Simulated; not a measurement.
# Two runs on C6H2MoO6

System: C6H2MoO6 (Mo(C(OH)H)(CO)5), charge +1, multiplicity 2.
Method of the first run: UKS r2SCAN-D4/def2-SVP.

The geometry: r2SCAN-D4/def2-SVP start. Text and figures count atoms from 1; the logs count them from 0 in places.

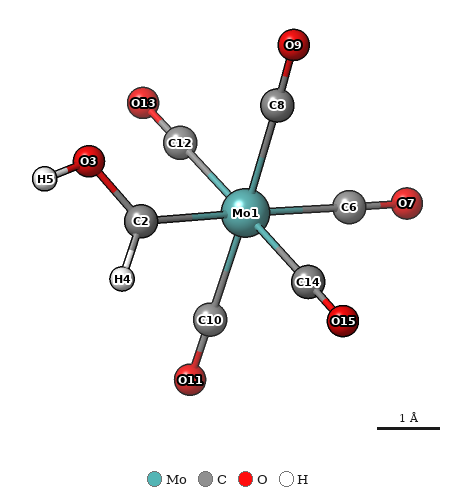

The starting structure (ball-and-stick view, seen at a tilt; atoms are numbered from 1 in the order of the input). Sticks mark near contacts. Bond lengths as drawn: C–H 1.11 Å, C–Mo 2.05 to 2.09 Å, C–O 1.15 to 1.32 Å and H–O 0.97 Å.

**The input, the first run**
```yaml
crystal:
  periodic: [false, false, false]
  atoms:
    - {symbol: Mo, position_ang: [-0.043101, -0.048878, -0.435235]}
    - {symbol: C, position_ang: [-0.046420, -0.045191, 1.657166]}
    - {symbol: O, position_ang: [0.673361, 0.742436, 2.438091]}
    - {symbol: H, position_ang: [-0.677970, -0.729167, 2.269417]}
    - {symbol: H, position_ang: [0.514425, 0.572418, 3.382925]}
    - {symbol: C, position_ang: [-0.068477, -0.083522, -2.506685]}
    - {symbol: O, position_ang: [-0.077561, -0.097382, -3.656933]}
    - {symbol: C, position_ang: [2.010018, -0.008264, -0.420854]}
    - {symbol: O, position_ang: [3.159026, 0.028555, -0.393717]}
    - {symbol: C, position_ang: [-2.093683, -0.062960, -0.396912]}
    - {symbol: O, position_ang: [-3.244496, -0.076802, -0.365054]}
    - {symbol: C, position_ang: [0.008746, 2.003010, -0.425257]}
    - {symbol: O, position_ang: [0.051050, 3.152070, -0.403459]}
    - {symbol: C, position_ang: [-0.071470, -2.097725, -0.388928]}
    - {symbol: O, position_ang: [-0.093457, -3.248576, -0.354555]}
basis:
  gaussian: {orbitals: def2-SVP}
total_charge: 1
magnetization: {spin_polarized: true, initial_magnetization: 1}
hamiltonian: {xc: r2scan, dispersion: d4}
scf: {lower_state_search: "off"}
output: {orbitals: {seedname: orbitals}}
relax: {f_tol: 0.03, max_steps: 70}
```

Command:
```bash
dft run in.yaml --threads 4 --pin off --events-out ev --progress --plain --max-ram 9574MiB
```

Hardware: 4 threads of Intel Xeon @ 2.50GHz, 180 GiB of memory available, shared host.

**Output, shortened to warnings, some set-up lines, iterations and results (the first run)**
```
[...]
mean field evaluation 1: about -20352.6004 eV, gradient 5.3e1 eV
mean field evaluation 2: about -20332.3421 eV, gradient 8.6e1 eV
mean field evaluation 4: about -20363.5782 eV, gradient 7.5e0 eV
mean field evaluation 8: about -20363.8239 eV, gradient 2.4e-1 eV
mean field evaluation 16: about -20363.7611 eV, gradient 5.9e-3 eV
[... 9 lines ...]
relax step   8: F+E_penalty+E_count = -20364.18632605 eV  Δ(F+E_penalty+E_count) = -1.988e-3 eV  max|allowed force component| = 3.102e-1 eV/Å  Δτ_max = 0.0588 Å  (25 SCF …
mean field evaluation 96: about -20364.0389 eV, gradient 4.2e-4 eV
relax step   9: F+E_penalty+E_count = -20364.18762728 eV  Δ(F+E_penalty+E_count) = -1.301e-3 eV  max|allowed force component| = 1.785e-1 eV/Å  Δτ_max = 0.0579 Å  (25 SCF …
relax step  10: F+E_penalty+E_count = -20364.18793707 eV  Δ(F+E_penalty+E_count) = -3.098e-4 eV  max|allowed force component| = 6.277e-2 eV/Å  Δτ_max = 0.0314 Å  (27 SCF …
relax step  11: F+E_penalty+E_count = -20364.18810530 eV  Δ(F+E_penalty+E_count) = -1.682e-4 eV  max|allowed force component| = 2.306e-2 eV/Å  Δτ_max = 0.0060 Å  (29 SCF …
Total energy: -20364.18812721 eV, -748.3701103327 hartree
Atom 0 at    -0.140033    -0.149462    -0.399271 Å, force     0.007911     0.011905     0.012759 eV/Å
Atom 1 at     0.059567     0.070249     1.653964 Å, force     0.014557    -0.012053    -0.006802 eV/Å
Atom 2 at     0.816496     0.883252     2.322841 Å, force    -0.008897    -0.000517    -0.004403 eV/Å
Atom 3 at    -0.560617    -0.598986     2.295358 Å, force    -0.005965     0.002771     0.000977 eV/Å
Atom 4 at     0.736051     0.797248     3.292883 Å, force     0.003365     0.001910     0.003590 eV/Å
Atom 5 at     0.067012     0.058645    -2.526899 Å, force     0.002834     0.003423    -0.020844 eV/Å
Atom 6 at     0.238206     0.234705    -3.635089 Å, force    -0.003117    -0.004208     0.023055 eV/Å
Atom 7 at     1.939537    -0.236115    -0.364444 Å, force    -0.015979     0.000813    -0.002919 eV/Å
Atom 8 at     3.075061    -0.295037    -0.311050 Å, force     0.014500    -0.001580     0.002337 eV/Å
Atom 9 at    -2.233418    -0.090478    -0.409987 Å, force     0.006414    -0.001607    -0.003502 eV/Å
Atom 10 at    -3.371130    -0.046203    -0.418103 Å, force    -0.009939     0.000462     0.001169 eV/Å
Atom 11 at    -0.214399     1.932552    -0.370365 Å, force    -0.002116    -0.010384    -0.007153 eV/Å
Atom 12 at    -0.266891     3.068202    -0.318850 Å, force    -0.001037     0.010447     0.002663 eV/Å
Atom 13 at    -0.091799    -2.245385    -0.402152 Å, force    -0.003661     0.009462    -0.002400 eV/Å
Atom 14 at    -0.053650    -3.383164    -0.408824 Å, force     0.001131    -0.010845     0.001473 eV/Å
Dipole moment:    -0.028439    -0.027327     0.918059 e Å
Checks for a lower state left out: stability, starts, cluster_reference, orbital_swaps, neighbouring_geometries, increment
```

The input of the second run differs as follows (lines with − go, lines with + come):
```diff
-total_charge: 1
-magnetization: {spin_polarized: true, initial_magnetization: 1}
+magnetization: {spin_polarized: true, initial_magnetization: 2}
```

How does the second run compare with the first run?

The total energies belong to different systems, so their difference says nothing on which is more stable or more accurate. The HOMO goes from −10.81 to −5.17 eV. The LUMO goes from −9.64 to −4.44 eV. On the same kind of shared host the second run took about 2.2 times as long.

**Output, shortened to warnings, some set-up lines, iterations and results (the second run)**
```
[...]
mean field evaluation 1: about -20359.0037 eV, gradient 5.0e1 eV
mean field evaluation 2: about -20308.5516 eV, gradient 1.0e2 eV
mean field evaluation 4: about -20367.8501 eV, gradient 1.9e1 eV
mean field evaluation 8: about -20369.3989 eV, gradient 9.3e-1 eV
mean field evaluation 16: about -20369.3403 eV, gradient 1.7e-2 eV
[... 28 lines ...]
mean field evaluation 224: about -20370.0693 eV, gradient 1.1e-5 eV
relax step  23: F+E_penalty+E_count = -20370.22488798 eV  Δ(F+E_penalty+E_count) = -1.890e-3 eV  max|allowed force component| = 1.137e-1 eV/Å  Δτ_max = 0.0630 Å  (29 SCF …
relax step  24: F+E_penalty+E_count = -20370.22599670 eV  Δ(F+E_penalty+E_count) = -1.109e-3 eV  max|allowed force component| = 3.595e-2 eV/Å  Δτ_max = 0.0504 Å  (26 SCF …
relax step  25: F+E_penalty+E_count = -20370.22624438 eV  Δ(F+E_penalty+E_count) = -2.477e-4 eV  max|allowed force component| = 7.109e-2 eV/Å  Δτ_max = 0.0150 Å  (28 SCF …
relax step  26: F+E_penalty+E_count = -20370.22636664 eV  Δ(F+E_penalty+E_count) = -1.223e-4 eV  max|allowed force component| = 2.804e-2 eV/Å  Δτ_max = 0.0076 Å  (30 SCF …
Total energy: -20370.22639399 eV, -748.5920125437 hartree
Atom 0 at    -0.062543    -0.465926    -0.349092 Å, force     0.005353     0.001205     0.011713 eV/Å
Atom 1 at    -0.133157     0.735271     1.501528 Å, force     0.004040    -0.006112     0.003949 eV/Å
Atom 2 at     0.987580     0.835929     2.264649 Å, force    -0.002285     0.001893     0.002800 eV/Å
Atom 3 at    -1.079829     0.940211     2.029419 Å, force    -0.001937     0.000958    -0.001747 eV/Å
Atom 4 at     0.756015     1.098995     3.168808 Å, force     0.000318    -0.002402    -0.003601 eV/Å
Atom 5 at    -0.040127     0.142496    -2.246824 Å, force     0.000254    -0.001879    -0.003371 eV/Å
Atom 6 at    -0.030495     0.571449    -3.315494 Å, force    -0.001532     0.000092     0.002611 eV/Å
Atom 7 at     1.988451    -0.518358    -0.255542 Å, force     0.002208    -0.001774    -0.002219 eV/Å
Atom 8 at     3.136393    -0.559858    -0.216638 Å, force    -0.002510     0.002046     0.000189 eV/Å
Atom 9 at    -2.103500    -0.510050    -0.323452 Å, force     0.009171    -0.002282    -0.006704 eV/Å
Atom 10 at    -3.254707    -0.538943    -0.306091 Å, force    -0.009905     0.001594     0.002962 eV/Å
Atom 11 at    -0.032699     1.559105     0.085632 Å, force    -0.001794     0.028036    -0.001757 eV/Å
Atom 12 at     0.022134     2.741975     0.044610 Å, force     0.001287    -0.017199    -0.000452 eV/Å
Atom 13 at    -0.073700    -2.473224    -0.848515 Å, force    -0.005526     0.006089    -0.006744 eV/Å
Atom 14 at    -0.079825    -3.559049    -1.232987 Å, force     0.002858    -0.010264     0.002372 eV/Å
Dipole moment:    -0.110326     0.045629     0.837643 e Å
Checks for a lower state left out: stability, starts, cluster_reference, orbital_swaps, neighbouring_geometries, increment
```

**The two runs side by side**

```tsv
quantity	the first run	the second run
outcome	converged	converged
total energy (hartree)	−748.370110	−748.592013
HOMO (eV)	−10.81	−5.17
LUMO (eV)	−9.64	−4.44
⟨S²⟩	0.757	2.011
largest force (eV/Å)	0.024	0.028
basis functions	209	209
dipole moment (D)	–	4.06
wall time (shared host)	3.3 min	7.3 min
```
